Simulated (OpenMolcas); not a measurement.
# C2H2FSi− (SMILES C#C[SiH-]F) at 6 levels

Aim: a comparison of 6 runs (HF/STO-3G, HF/6-31G*, B3LYP/6-31G*, BLYP/6-31+G*, MP2/6-31+G*, CISD/pcseg-0) of C2H2FSi−. 

The results are computed with OpenMolcas 26.06.

4 further runs of the same task are left out: 4 set aside as unsound or not needed.

### Step 1. The system as given

C2H2FSi−: 6 atoms, total charge -1, spin state singlet. SMILES: `C#C[SiH-]F`. Geometry: relaxed at GFN2-xTB.

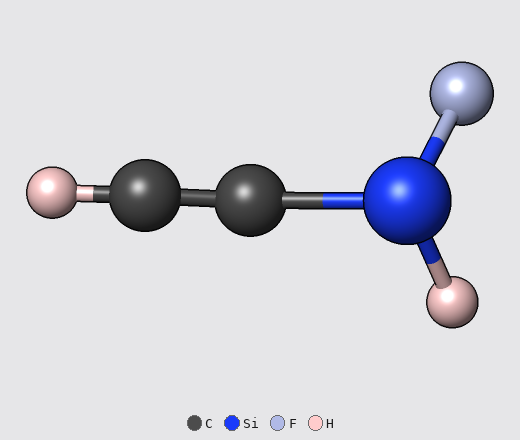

The structure, seen from a chosen angle (carbon dark grey, silicon blue, fluorine light blue, hydrogen pink).

### Step 2. Energy and gradient at HF/STO-3G (run 1)

calc.input

```
&GATEWAY
 BASLIB
 $CurrDir
 COORD
 6
 angstrom
 C        1.111270      -0.445760      -1.230420
 C        0.327710      -0.094560      -0.377550
 Si      -0.326790       0.561260       1.245330
 F       -1.396830      -0.723260       1.675750
 H        1.713780      -0.774250      -2.040660
 H       -1.429140       1.476570       0.727570
 BASIS
 STO-3G
 GROUP
 NoSym

&SEWARD

&SCF
 CHARGE
 -1
 THRESHOLDS
 1e-10 1e-07 1e-07 1e-05
 PRORBITALS
 0

&ALASKA
```

The basis set STO-3G is read from a file made from the Basis Set Exchange's data (not shown).

Launch:

```sh
$ export MOLCAS_MEM=1860
$ pymolcas calc.input > calc.log
```

The program printed:

```text
--- Start Module: gateway ---
[...]
--- Stop Module: gateway /rc=_RC_ALL_IS_WELL_ ---
[...]
      Basis functions           26
[...]
--- Start Module: scf ---
[...]
       Convergence after  17 Iterations
[...]
::    Total SCF energy                               -459.3688672017
[...]
      Total spin, S                                     0.0000000000
[...]
      Total electronic charge=   38.000000
      Total            charge=   -1.000000
[...]
      Dipole Moment (debye):
      Origin of the operator (angstrom)=   -0.2483   -0.0523    0.6310
                   X=  5.2287E-01               Y= -8.8237E-01               Z= -3.3538E-01           Total=  1.0791E+00
      Center of Charge (angstrom)
[...]
--- Stop Module: scf /rc=_RC_ALL_IS_WELL_ ---
--- Start Module: alaska ---
[...]
 *              Molecular gradients               *
 **************************************************
  Irreducible representation: a
 ------------------------------------------------------------------------------------------
                              X                       Y                       Z
 ------------------------------------------------------------------------------------------
  C1                5.65534993847550E-02   -1.99069284998461E-02   -4.70548432969142E-02
  C2               -5.70499454613280E-02    2.67967873605661E-02    6.70070448952822E-02
  SI3               3.37001763273781E-02   -3.76492433653297E-03   -3.28134711800105E-02
  F4               -1.70768411858848E-02   -1.94702489711442E-02    1.31858357293426E-02
  H5               -4.48050482646067E-04   -9.79955913266606E-04   -2.42576899483637E-03
  H6               -1.56788385823194E-02    1.73252703602285E-02    2.10120284712834E-03
 ------------------------------------------------------------------------------------------
--- Stop Module: alaska /rc=_RC_ALL_IS_WELL_ ---
[...]
```

Wall time 2 s (1 thread of Arm Neoverse V1, shared host); peak memory 0.37 GiB.

### Step 3. Energy and gradient at HF/6-31G(d) (spherical functions) (run 2)

job.input

```
* C2H2FSi Hartree-Fock

&GATEWAY
  BASLIB=$CurrDir
  COORD
  6
  angstrom
  C        1.111270      -0.445760      -1.230420
  C        0.327710      -0.094560      -0.377550
  Si      -0.326790       0.561260       1.245330
  F       -1.396830      -0.723260       1.675750
  H        1.713780      -0.774250      -2.040660
  H       -1.429140       1.476570       0.727570
  BASIS=6-31Gs
  GROUP=NoSym

&SEWARD

&SCF
  CHARGE=-1
  THRESHOLDS=1e-10 1e-07 1e-07 1e-05
  PRORBITALS=1 1

&ALASKA
```

The basis set 6-31G* is read from a file made from the Basis Set Exchange's data (not shown).

Launch:

```sh
$ export MOLCAS_MEM=1860
$ pymolcas job.input > job.log
```

The program printed:

```text
--- Start Module: gateway ---
[...]
--- Stop Module: gateway /rc=_RC_ALL_IS_WELL_ ---
[...]
      Basis functions           64
[...]
--- Start Module: scf ---
[...]
       Convergence after  18 Iterations
[...]
::    Total SCF energy                               -465.2198498421
[...]
      Total spin, S                                     0.0000000000
[...]
      Total electronic charge=   38.000000
      Total            charge=   -1.000000
[...]
      Dipole Moment (debye):
      Origin of the operator (angstrom)=   -0.2483   -0.0523    0.6310
                   X=  8.4447E-01               Y= -1.1884E+00               Z= -2.3953E+00           Total=  2.8041E+00
      Center of Charge (angstrom)
[...]
--- Stop Module: scf /rc=_RC_ALL_IS_WELL_ ---
[...]
--- Start Module: alaska ---
[...]
 *              Molecular gradients               *
 **************************************************
  Irreducible representation: a
 ------------------------------------------------------------------------------------------
                              X                       Y                       Z
 ------------------------------------------------------------------------------------------
  C1                1.32761539635098E-02   -1.21683878508883E-03   -7.34236828259682E-04
  C2               -2.32198197400928E-02    8.36235636618965E-03    2.19611740310892E-02
  SI3               2.43829287476007E-02    1.08514807975393E-02   -2.89326394280289E-02
  F4               -1.52825723091521E-02   -1.31790584630433E-02    5.23063772413046E-03
  H5                1.64416935000355E-03   -1.45591057466965E-03   -3.73657722539056E-03
  H6               -8.00860011872739E-04   -3.36202934097285E-03    6.21164172649780E-03
 ------------------------------------------------------------------------------------------
--- Stop Module: alaska /rc=_RC_ALL_IS_WELL_ ---
[...]
```

Wall time 5.1 s (1 thread of Arm Neoverse V1, shared host); peak memory 0.4 GiB.

### Step 4. Energy and forces at B3LYP/6-31G(d) (Cartesian functions) (run 3)

calc.inp

```
* C2H2FSi Kohn-Sham DFT
>>> EXPORT MOLCAS_PRINT=2

&GATEWAY
  BASLIB=$CurrDir
  COORD
  6
  angstrom
  C        1.111270      -0.445760      -1.230420
  C        0.327710      -0.094560      -0.377550
  Si      -0.326790       0.561260       1.245330
  F       -1.396830      -0.723260       1.675750
  H        1.713780      -0.774250      -2.040660
  H       -1.429140       1.476570       0.727570
  BASIS=6-31Gs
  GROUP=NoSym

&SEWARD
  GRIDINPUT
  Grid=UltraFine
  End of Grid

&SCF
  CHARGE=-1
  KSDFT=B3LYP
  THRESHOLDS=1e-10 1e-07 1e-07 1e-05
  PRORBITALS=1 2

&ALASKA
```

The basis set 6-31G* is read from a file made from the Basis Set Exchange's data (not shown).

Launch:

```sh
$ export MOLCAS_MEM=1860
$ pymolcas calc.inp > calc.log
```

The program printed:

```text
--- Start Module: gateway ---
[...]
--- Stop Module: gateway /rc=_RC_ALL_IS_WELL_ ---
[...]
      Basis functions           68
[...]
--- Start Module: scf ---
[...]
       Convergence after  17 Iterations
[...]
::    Total KS-DFT energy                            -466.7307985214
[...]
      Total spin, S                                     0.0000000000
[...]
      Total electronic charge=   38.000000
      Total            charge=   -1.000000
[...]
      Dipole Moment (debye):
      Origin of the operator (angstrom)=   -0.2483   -0.0523    0.6310
                   X=  5.2325E-01               Y= -1.2081E+00               Z= -1.9453E+00           Total=  2.3489E+00
      Center of Charge (angstrom)
[...]
--- Stop Module: scf /rc=_RC_ALL_IS_WELL_ ---
[...]
--- Start Module: alaska ---
[...]
 *              Molecular gradients               *
 **************************************************
  Irreducible representation: a
 ------------------------------------------------------------------------------------------
                              X                       Y                       Z
 ------------------------------------------------------------------------------------------
  C1               -1.57054345767200E-02    9.52034534736246E-03    2.37772063483543E-02
  C2                1.19587973102462E-02   -8.49405863413799E-03   -1.37381628166707E-02
  SI3               1.36266337042859E-02    1.19489726063531E-02   -2.24948652447416E-02
  F4               -1.00984121055454E-02   -6.88206298399230E-03    1.18526898153437E-03
  H5               -2.19109960155528E-03    1.22936018531994E-03    3.04551477737025E-03
  H6                2.40951526933886E-03   -7.32255652088520E-03    8.22503795419371E-03
 ------------------------------------------------------------------------------------------
--- Stop Module: alaska /rc=_RC_ALL_IS_WELL_ ---
[...]
```

It took 20 s on 1 thread of Arm Neoverse V1, shared host; peak memory 0.41 GiB.

Runs 4 to 5 aren't shown in full; the table further down has their settings and results.

### Step 5. A single-point energy at CISD/pcseg-0 (run 6)

mol.xyz

```xyz
6

C      1.111270    -0.445760    -1.230420
C      0.327710    -0.094560    -0.377550
Si    -0.326790     0.561260     1.245330
F     -1.396830    -0.723260     1.675750
H      1.713780    -0.774250    -2.040660
H     -1.429140     1.476570     0.727570
```

test.inp

```
* C2H2FSi CISD
&GATEWAY
BasLib=$CurrDir
Coord=mol.xyz
Basis=pcseg-0
Group=NoSym
&SEWARD
&SCF
Charge=-1
Iterations=30
PrOrbitals=1
&MOTRA
Frozen=8
&GUGA
Electrons=22
Spin=1
Inactive=11
Active=0
CIAll=1
&CPF
SDCI
```

The basis set pcseg-0 is read from a file made from the Basis Set Exchange's data (not shown).

Launch:

```sh
$ export MOLCAS_MEM=1860
$ pymolcas test.inp > test.log
```

The program printed:

```text
--- Start Module: gateway ---
[...]
--- Stop Module: gateway /rc=_RC_ALL_IS_WELL_ ---
[...]
      Basis functions           44
[...]
       Convergence after  16 Iterations
[...]
::    Total SCF energy                               -464.3718411378
[...]
      Total spin, S                                     0.0000000000
[...]
      *** WARNING: Default frozen orbitals is overwritten by user input.
      *** Default values:   5
[...]
--- Start Module: guga ---
[...]
--- Stop Module: guga /rc=_RC_ALL_IS_WELL_ ---
--- Start Module: cpf ---
[...]
      Active orbitals                            0       0
[...]
      Spin quantum number                      0.0
[...]
     FINAL CI ENERGY          -464.69738805
     FINAL CORRELATION ENERGY   -0.32554691  REFERENCE ENERGY    -464.37184114
[...]
     REL. CI ENERGY           -464.69738805
[...]
      Total electronic charge=   38.000000
      Total            charge=   -1.000000
[...]
      Dipole Moment (debye):
      Origin of the operator (angstrom)=   -0.2483   -0.0523    0.6310
                   X=  1.3381E+00               Y= -1.1499E+00               Z= -2.0981E+00           Total=  2.7413E+00
      Quadrupole Moment (debye*angstrom):
[...]
--- Stop Module: cpf /rc=_RC_ALL_IS_WELL_ ---
[...]
```

Run time: 2.7 s. Hardware: 1 thread of Arm Neoverse V1, shared host; peak memory 0.38 GiB.

### Step 6. All runs side by side

| run | level | Cartesian functions | integration grid | energy (Eh) | HOMO energy (eV) | LUMO energy (eV) | HOMO–LUMO gap (eV) | wall time |
| --- | --- | --- | --- | --- | --- | --- | --- | --- |
| 1 | HF/STO-3G | no | – | -459.368867 | 2.23 | 16.68 | 14.44 | 2 s |
| 2 | HF/6-31G* (spherical functions) | no | – | -465.219850 | -1.93 | 8.66 | 10.58 | 5.1 s |
| 3 | B3LYP/6-31G* (Cartesian functions) | yes | UltraFine | -466.730799 | 0.61 | 5.15 | 4.54 | 20 s |
| 4 | BLYP/6-31+G* (spherical functions) | no | UltraFine | -466.703163 | 0.80 | 3.14 | 2.34 | 34 s |
| 5 | MP2/6-31+G* (spherical functions) | no | – | -465.757344 | -2.34 | 4.73 | 7.06 | 6 s |
| 6 | CISD/pcseg-0 | no | – | -464.697388 | -2.13 | 8.98 | 11.11 | 2.7 s |

### Step 7. Results

```
                                                    quantity          value
                                         run 6: total energy  -464.69739 Eh
                  run 6: HOMO energy (Hartree–Fock orbitals)       -2.13 eV
                  run 6: LUMO energy (Hartree–Fock orbitals)        8.98 eV
run 6: HOMO–LUMO gap (to an unbound level, set by the basis)       11.11 eV
          run 6: correlation energy (8 core orbitals frozen)     -325.5 mEh
```

What this shows: Over runs 1, 2, 3, 4 the HOMO–LUMO gap runs from 2.34 eV (BLYP/6-31+G*) to 14.44 eV (HF/STO-3G). The two ends differ in method and basis. The empty levels of an anion lie above zero and hang on the basis. Totals of different functionals can't be ranked against each other. In runs 1, 3, 4 the HOMO lies above zero, so the outermost electron may be held by the basis alone. In run 1 the basis is minimal, so the values are rough. All runs together took 69 s, the longest 34 s.
